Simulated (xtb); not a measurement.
**Frequency calculation, with input and output: C3H2F4 (part 1 of 2)**

C3H2F4, computed with GFN2-xTB (xtb 6.7.1 later snapshot).

The geometry was optimised with GFN2-xTB.

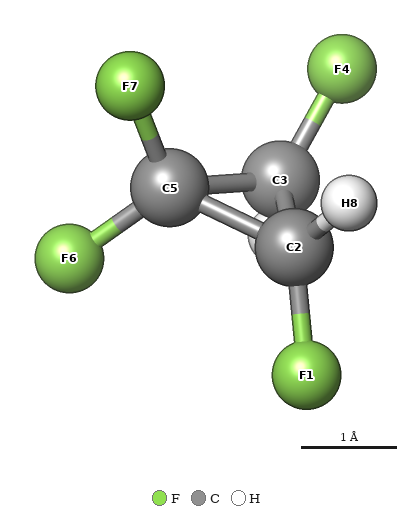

**Figure 1.** The structure as given in the input (ball-and-stick view, seen at a tilt; atoms are numbered from 1 in the order of the input). Bond lengths as drawn: C–C 1.50 to 1.51 Å, C–F 1.34 to 1.35 Å and C–H 1.08 Å.

## Input (geom.xyz)
```
9
start
F     -0.89005100    -0.46942300     1.70250100
C      0.05665600    -0.47544000     0.74161000
C     -0.38670500    -0.36730500    -0.70033300
F      0.24389200    -1.12580200    -1.62045900
C      0.33769800     0.77532800    -0.04419200
F     -0.33522700     1.90918500     0.18715700
F      1.60804400     1.06359500    -0.35258400
H      0.89470400    -1.11681300     0.99176400
H     -1.44050900    -0.23952600    -0.92266300
```

Run on 1 thread of Arm Neoverse V2, 24 GiB of memory available, shared host.

Launched with:
```bash
xtb geom.xyz --chrg 0 --ptb --hess --raman > geom.out
```

## Log
```
* xtb version 6.7.1
   ID    Z sym.   atoms
    1    9 F      1, 4, 6, 7
    2    6 C      2, 3, 5
    3    1 H      8, 9

           -------------------------------------------------
          |                Calculation Setup                |
           -------------------------------------------------

          program call               : xtb geom.xyz --chrg 0 --ptb --hess --raman
          coordinate file            : geom.xyz
          omp threads                :                     1

           -------------------------------------------------
          |                 G F N 2 - x T B                 |
           -------------------------------------------------

      * Hamiltonian:
        H0-scaling (s, p, d)           1.850000    2.230000    2.230000
        zeta-weighting                 0.500000
      * Dispersion:
        s8                             2.700000
        a1                             0.520000
        a2                             5.000000
        s9                             5.000000
      * Repulsion:
        kExp                           1.500000    1.000000
        rExp                           1.000000
      * Coulomb:
        alpha                          2.000000
        third order                    shell-resolved
        anisotropic                    true
        a3                             3.000000
        a5                             4.000000
        cn-shift                       1.200000
        cn-exp                         4.000000
        max-rad                        5.000000

          ...................................................
          :                      SETUP                      :
          :.................................................:
          :  # basis functions                  30          :
          :  # atomic orbitals                  30          :
          :  # shells                           16          :
          :  # electrons                        42          :
          :  max. iterations                   250          :
          :  Hamiltonian                  GFN2-xTB          :
          :  restarted?                      false          :
          :  GBSA solvation                  false          :
          :  PC potential                    false          :
          :  electronic temp.          300.0000000     K    :
          :  accuracy                    1.0000000          :
          :  -> integral cutoff          0.2500000E+02      :
          :  -> integral neglect         0.1000000E-07      :
          :  -> SCF convergence          0.1000000E-05 Eh   :
          :  -> wf. convergence          0.1000000E-03 e    :
          :  Broyden damping             0.4000000          :
          :  net charge                          0          :
          :  unpaired electrons                  0          :
          ...................................................

 iter      E             dE          RMSdq      gap      omega  full diag
   1    -26.4196479 -0.264196E+02  0.464E+00    9.32       0.0  T
   2    -26.4427255 -0.230776E-01  0.253E+00    8.98       1.0  T
   3    -26.4430102 -0.284784E-03  0.990E-01    9.11       1.0  T
   4    -26.4442795 -0.126926E-02  0.182E-01    9.18       1.0  T
   5    -26.4443708 -0.913139E-04  0.713E-02    9.17       1.0  T
   6    -26.4443713 -0.458444E-06  0.970E-03    9.17       3.4  T
   7    -26.4443715 -0.258224E-06  0.261E-03    9.17      12.8  T
   8    -26.4443716 -0.319193E-07  0.636E-04    9.17      52.4  T
   9    -26.4443716 -0.515524E-09  0.776E-05    9.17     429.7  T

   *** convergence criteria satisfied after 9 iterations ***

         #    Occupation            Energy/Eh            Energy/eV
      -------------------------------------------------------------
         1        2.0000           -0.8883802             -24.1741
       ...           ...                  ...                  ...
        15        2.0000           -0.5583126             -15.1925
        16        2.0000           -0.5563648             -15.1395
        17        2.0000           -0.5484105             -14.9230
        18        2.0000           -0.5384275             -14.6514
        19        2.0000           -0.5222185             -14.2103
        20        2.0000           -0.4836182             -13.1599
        21        2.0000           -0.4721357             -12.8475 (HOMO)
        22                         -0.1350525              -3.6750 (LUMO)
        23                         -0.0828870              -2.2555
        24                         -0.0270581              -0.7363
        25                          0.0075300               0.2049
        26                          0.0754007               2.0518
       ...                                ...                  ...
        30                          0.2215554               6.0288
      -------------------------------------------------------------
                  HL-Gap            0.3370832 Eh            9.1725 eV
             Fermi-level           -0.3035941 Eh           -8.2612 eV

 SCC (total)                   0 d,  0 h,  0 min,  0.003 sec
 SCC setup                      ...        0 min,  0.000 sec (  1.636%)
 Dispersion                     ...        0 min,  0.000 sec (  0.911%)
 classical contributions        ...        0 min,  0.000 sec (  0.161%)
 integral evaluation            ...        0 min,  0.000 sec ( 14.425%)
 iterations                     ...        0 min,  0.002 sec ( 52.628%)
 molecular gradient             ...        0 min,  0.001 sec ( 27.772%)
 printout                       ...        0 min,  0.000 sec (  2.210%)

         :::::::::::::::::::::::::::::::::::::::::::::::::::::
         ::                     SUMMARY                     ::
         :::::::::::::::::::::::::::::::::::::::::::::::::::::
         :: total energy             -26.321171827552 Eh    ::
         :: gradient norm              0.000035898168 Eh/a0 ::
         :: HOMO-LUMO gap              9.172499915690 eV    ::
         ::.................................................::
         :: SCC energy               -26.444369627981 Eh    ::
         :: -> isotropic ES            0.046701423131 Eh    ::
         :: -> anisotropic ES          0.002476178716 Eh    ::
         :: -> anisotropic XC         -0.019670229162 Eh    ::
         :: -> dispersion             -0.004172500953 Eh    ::
         :: repulsion energy           0.123197800429 Eh    ::
         :: add. restraining           0.000000000000 Eh    ::
         :: total charge               0.000000000000 e     ::
         :::::::::::::::::::::::::::::::::::::::::::::::::::::

           -------------------------------------------------
          |                Numerical Hessian                |
           -------------------------------------------------
step length          :   0.00500
SCC accuracy         :   0.30000
Hessian scale factor :   1.00000
frozen atoms in %    :   0.00000    0
RMS gradient         :   0.00004
estimated CPU  time      0.00 min
Hessian matrix computed using GFN2-xTB.

           -------------------------------------------------
          |                      P T B                      |
           -------------------------------------------------

                              @@@ @

Calculating vibrational intensities using PTB ...
estimated CPU  time      0.03 min
... done.

writing file <hessian>, containing the non-mass-weighted Hessian matrix in atomic units (Eₕ/Bohr²).

 projected vibrational frequencies (cm⁻¹)
eigval :       -0.00    -0.00    -0.00    -0.00     0.00     0.00
eigval :      161.17   183.91   253.32   279.42   384.94   425.55
eigval :      509.63   608.74   741.48   896.22   940.64   967.47
eigval :     1039.94  1129.14  1135.55  1184.28  1243.07  1243.81
eigval :     1452.04  3042.57  3052.53
           -------------------------------------------------
          |                Property Printout                |
           -------------------------------------------------

    * Orbital Energies and Occupations

         #    Occupation            Energy/Eh            Energy/eV
      -------------------------------------------------------------
         1        2.0000           -0.8883801             -24.1741
       ...           ...                  ...                  ...
         9        2.0000           -0.6279739             -17.0880
        10        2.0000           -0.6176308             -16.8066
        11        2.0000           -0.6031326             -16.4121
        12        2.0000           -0.5996081             -16.3162
        13        2.0000           -0.5862671             -15.9531
        14        2.0000           -0.5599359             -15.2366
        15        2.0000           -0.5583124             -15.1925
        16        2.0000           -0.5563645             -15.1394
        17        2.0000           -0.5484102             -14.9230
        18        2.0000           -0.5384274             -14.6514
        19        2.0000           -0.5222183             -14.2103
        20        2.0000           -0.4836179             -13.1599
        21        2.0000           -0.4721354             -12.8475 (HOMO)
        22                         -0.1350520              -3.6750 (LUMO)
        23                         -0.0828867              -2.2555
        24                         -0.0270578              -0.7363
        25                          0.0075306               0.2049
        26                          0.0754012               2.0518
        27                          0.1879912               5.1155
        28                          0.2077935               5.6543
        29                          0.2097358               5.7072
        30                          0.2215558               6.0288
      -------------------------------------------------------------
                  HL-Gap            0.3370834 Eh            9.1725 eV
             Fermi-level           -0.3035937 Eh           -8.2612 eV

     #   Z          covCN         q      C6AA      α(0)
     1   9          0.784    -0.198    11.212     3.955
     2   6          3.662     0.116    18.943     6.244
     3   6          3.662     0.116    18.943     6.244
     4   9          0.784    -0.198    11.212     3.955
     5   6          3.522     0.326    16.785     6.037
     6   9          0.786    -0.186    11.091     3.934
     7   9          0.786    -0.186    11.091     3.934
     8   1          0.925     0.105     1.741     2.063
     9   1          0.925     0.105     1.741     2.063

 Mol. C6AA /au·bohr⁶  :        819.458834
 Mol. C8AA /au·bohr⁸  :      17568.164928
 Mol. α(0) /au        :         38.429598

Wiberg/Mayer (AO) data.
largest (>0.10) Wiberg bond orders for each atom

 ---------------------------------------------------------------------------
     #   Z sym  total        # sym  WBO       # sym  WBO       # sym  WBO
```
